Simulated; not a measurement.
# One crystal, many levels of theory: GaS/GaS (GaSe type bilayer), part 2 of 2

Wanted: a ladder of band gaps for GaS/GaS (GaSe type bilayer), from density functionals to G0W0.

Density functionals, hybrids and G0W0, plane waves, PAW. Known limits of the many-body steps: finite bands, screening cutoff and k mesh; no spin-orbit coupling in G0W0; d shells not analysed; screening cutoff under 40 eV in some runs.

So far. Step 3 (PBE+SOC on the 6×6×1 mesh): Over mesh and listed points the gap is 2.072 eV, from k = (0.100, 0.000, 0.000) to k = (0.500, 0.000, 0.000). The least direct gap found is 2.170 eV, at k = Γ. On the 6×6×1 mesh alone the same run gives 2.100 eV, so that mesh misses an edge of PBE+SOC: 2.100 − 2.072 = +0.028 eV. PBE+SOC against PBE: 2.072 − 2.073 = −0.001 eV, with the same mesh, set of files (read in its fully relativistic form for the spin-orbit run) and cutoff, and both edges at the same k points.

**5. G0W0@PBE, 6×6×1 mesh, 496 empty bands, screening to 55 eV, PAW set soft_1 files**

G0W0 replaces the xc potential by a self-energy built once from the orbitals of the start. Levels are corrected in the window of bands that the input names, at points of the mesh.

This step: G0W0 on PBE, plane waves, PAW; PAW set soft_1.

Contents of input.yaml:

```yaml
crystal:
  lattice:
    - [3.5934409483, 0.0, 0.0]
    - [-1.7967204741, 3.1120111482, 0.0]
    - [0.0, 0.0, 47.9]
  atoms:
    - { symbol: Ga, position: [0.3333333333, 0.6666666667, 0.4452437401] }
    - { symbol: Ga, position: [0.3333333333, 0.6666666667, 0.3941077785] }
    - { symbol: S, position: [0.6666666667, 0.3333333333, 0.467930262] }
    - { symbol: S, position: [0.6666666667, 0.3333333333, 0.3713226345] }
    - { symbol: Ga, position: [0.6666666667, 0.3333333333, 0.605892803] }
    - { symbol: Ga, position: [0.6666666667, 0.3333333333, 0.554759299] }
    - { symbol: S, position: [0.0, 0.0, 0.6286773655] }
    - { symbol: S, position: [0.0, 0.0, 0.5320610374] }
  periodic: [true, true, false]
kpoints:
  mp_grid: { grid: [6, 6, 1] }
hamiltonian:
  xc: pbe
  pseudopotentials: { kind: paw, paw: { folder: soft_1 } }
scf:
  occupations: { method: fixed }
  convergence: { dr2_threshold: 1.0e-10 }
gw:
  n_empty_bands: 496
  ecut_chi: 55.0
  qp_bands: [v2, c2]
  qp_kpoints: band_edges
  screening: { model: contour_deformation }
```

The run is started by

```sh
> dft run input.yaml --threads 4 --pin off --max-ram 17510MiB --backend cpu --events-out ev --progress --plain --runs-dir out
```

Numbers of over 12 decimals in the logs are rounded to 6 here.

The program printed:

```text
[...]
Crystal: 8 atoms, lattice volume = 535.657 Å³
Basis set: ecut = 420 eV, 10277 PW (Γ)
Bands: 46, of which v1, the nominal top of the filled ones, is band 38 counted from 1 (37 counted from 0)
Symmetry: 6 space group operations
[...]
k-points: 7 of 36 (time reversal used)
[...]
1    40     -2.6629   -10.3523    -3.6392   -14.9878  0.7753    -1.6495    -1.6667  root
[...]
6    37     -7.6236   -15.8717     1.8044   -13.4309  0.7625    -8.2674    -8.2599  root
     6    38     -7.5291   -16.4498     1.9527   -13.8951  0.7587    -8.1378    -8.1311  root
     6    39     -3.5627    -7.3657    -3.2705   -11.0550  0.7885    -3.1414    -3.1439  root
     6    40     -3.5065    -7.4342    -3.2758   -11.1301  0.7877    -3.0839    -3.0864  root
[key lines of the parts left out:]
SCF converged after 15 iterations
Free energy (F): -18745.528343 eV
Fermi energy:    -5.958813 eV
```

The job ended after 19 min (4 threads of Arm Neoverse N1, shared host; peak memory 6.9 GiB; 75 min of CPU time).

Numbers from this step:

```
bands summed                                    : 534
plane waves in the screening matrix             : 489
G0W0 gap over the corrected points              : 3.065 eV
k of the valence top                            : 0, 0, 0
k of the conduction bottom                      : 0, -0.5, 0
starting gap on the mesh                        : 2.102 eV
Z at the valence top                            : 0.7656
Z at the conduction bottom                      : 0.7900
least direct G0W0 gap over the corrected points : 3.488 eV
```

Over 6 of 7 irreducible mesh points the G0W0 gap is 3.065 eV, from k = Γ to k = (0.000, -0.500, 0.000). The PBE gap of this run on the mesh is 2.102 eV. The two states that bound the G0W0 gap lie that far apart at the start, so the correction of the gap is 3.065 − 2.102 = +0.963 eV.

**6. All levels together**

Each gap is the least one over the points named; times are wall times on shared hosts, not benchmarks. A G0W0 time includes the run's own self-consistent start. Runs with listed points see these and the mesh alone, so an edge that moves elsewhere is missed. Rows marked * are further runs, not shown as steps, whose inputs differ from the G0W0 step on the same start in the columns given; solver thresholds can differ too. Symmetry makes (0.500, 0.000, 0.000) and (0.000, -0.500, 0.000) one point.

```
    level   mesh       files, cutoff  bands summed, screening                          points  gap (eV)            valence top       conduction bottom  least direct gap (eV)     time
      PBE  6×6×1  soft_1 PAW, 420 eV                        -                   mesh and path     2.073  (0.100, 0.000, 0.000)   (0.500, 0.000, 0.000)                  2.172     28 s
  PBE+SOC  6×6×1  soft_1 PAW, 420 eV                        -          mesh and listed points     2.072  (0.100, 0.000, 0.000)   (0.500, 0.000, 0.000)                  2.170    2 min
    HSE06  6×6×1  soft_1 PAW, 420 eV                        -          mesh and listed points     2.814  (0.100, 0.000, 0.000)   (0.500, 0.000, 0.000)                  3.161  7.6 min
G0W0@PBE*  6×6×1  soft_1 PAW, 420 eV               237, 30 eV   all 7 irreducible mesh points     2.985                      Γ  (0.000, -0.500, 0.000)                  3.460  4.4 min
 G0W0@PBE  6×6×1  soft_1 PAW, 420 eV               534, 55 eV  6 of 7 irreducible mesh points     3.065                      Γ  (0.000, -0.500, 0.000)                  3.488   19 min
```

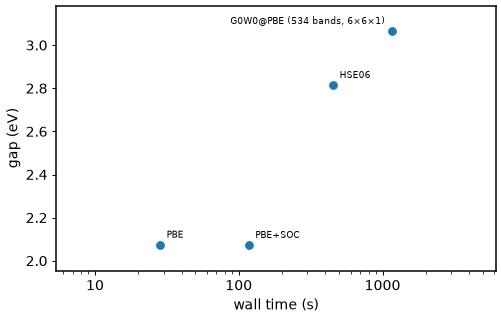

Gap against wall time for the runs shown as steps.

**7. Outcome**

```
PBE, over mesh and path                                          : 2.073 eV
PBE+SOC, over mesh and listed points                             : 2.072 eV
HSE06, over mesh and listed points                               : 2.814 eV
G0W0@PBE (534 bands, 6×6×1), over 6 of 7 irreducible mesh points : 3.065 eV
known limits                                                     : finite bands, screening cutoff and k mesh; no spin-orbit coupling in G0W0; d shells not analysed; screening cutoff under 40 eV in some runs
```

**Reading.** The rows run from 2.072 eV (PBE+SOC) to 3.065 eV (G0W0@PBE (534 bands, 6×6×1)). They differ in bands and screening cutoff of G0W0 and the points over which the gap was sought as well as in level, so only pairs that share these are like for like. PBE+SOC against PBE: 2.072 − 2.073 = −0.001 eV, with the same mesh, set of files (read in its fully relativistic form for the spin-orbit run) and cutoff, and both edges at the same k points. The spin-orbit run sees mesh and listed points alone, so its gap is an upper bound: the coupling can move an edge off these points, the more so as this crystal has no centre of inversion, and the change over the zone, its sign included where it is small, is not known. HSE06 against PBE: 2.814 − 2.073 = +0.741 eV, with the same mesh, files and cutoff, and both edges at the same k points. G0W0@PBE (534 bands, 6×6×1) moves the gap of its own start on the mesh by 3.065 − 2.102 = +0.963 eV, between the same two levels. Over mesh and path, PBE puts the valence top at k = (0.100, 0.000, 0.000), where no G0W0 correction was computed. The G0W0 gap over the whole zone is therefore not known from this run; at its settings it can only be equal to or under the 3.065 eV found, and no correction is carried over from another point. For the start itself the gap is 2.073 eV over mesh and path and 2.102 eV on the mesh of the G0W0 run. What spin-orbit coupling does to the G0W0 levels was not computed, so no sum with the G0W0 gap is formed. For G0W0@PBE: from 237 bands and 30 eV to 534 bands and 55 eV the gap moves by 3.065 − 2.985 = +0.080 eV; bands and screening cutoff rise together, so their parts are not told apart. Two runs can't test a law of convergence, so the limit is not known. The G0W0 runs are scalar-relativistic. One-shot GW is known to converge slowly in bands for compounds with shallow d shells. The cell holds Ga; the filling of the d shell and its place against the gap were not analysed here. No pair of G0W0 runs that differ in the mesh alone is shown (6×6×1 is a supercell whose nearest images lie 22 Å apart), so the error from the mesh is not known here. G0W0 is shown with one set of atomic data (soft_1 PAW), so the error from the files is not known here. A screening cutoff under 40 eV is crude: G0W0@PBE with 237 bands at 30 eV.

[Paths, hosts, dates, memory and timing lines, banners, echoed tables and standing remarks are left out of the program output.]

[Logs are printed without paths, hosts, clocks, repeated set-up lines and the standing remarks that a program may print on its own settings, such as how far it seeks lower states.]

[Runs of the session that timed out or met a known fault of the program may be left out.]

[Cells called generated may have been cut or substituted from an entry of the Crystallography Open Database or the Materials Project.]

[Hosts, paths, dates, database ids (printed as entryN), source tags and the programs' standing remarks are cut or masked in the printed files.]
